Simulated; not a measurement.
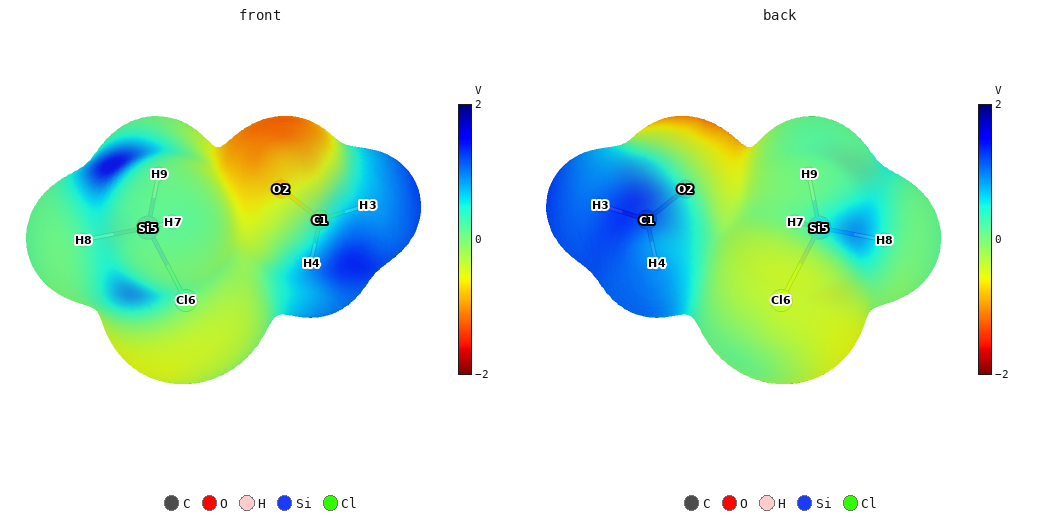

Figure. CH₂O···ClH₃Si. The molecular electrostatic potential painted on the density surface at 0.002 e/bohr³, seen from the front and from behind; red is negative and blue positive.

Geometry: PBE0-D4/def2-TZVP.

All numbers below come from RKS PBE0-D4/def2-TZVPPD.

```xyz
9

C    -0.1786    0.4707   -2.0892
O     0.4923    0.8596   -1.1765
H    -0.0721    0.8928   -3.1075
H    -0.9333   -0.3270   -1.9577
Si    0.2365   -0.2956    1.7131
Cl   -1.1928   -1.4230    0.7390
H     1.5592   -0.5625    1.1120
H     0.2262   -0.7468    3.1267
H    -0.1376    1.1317    1.6404
```

Q: Which sites attract a positive test charge, and which a negative one?

A: A positive charge is drawn to the negative regions and a negative charge to the positive ones. The most negative region (about −1.2 V) lies over O2, the most positive (about +1.5 V) over Si5. O2 is a likely acceptor of a hydrogen bond.

Run time: the PBE0-D4/def2-TZVPPD run behind this (9 atoms in its input) needed 1.2 s of wall time on 4 threads of AMD EPYC 9R45. The command was `dft run in.yaml --threads 4 --pin off --events-out ev --progress --plain --max-ram 9574MiB`. The host was shared with other jobs. The program was a development build.
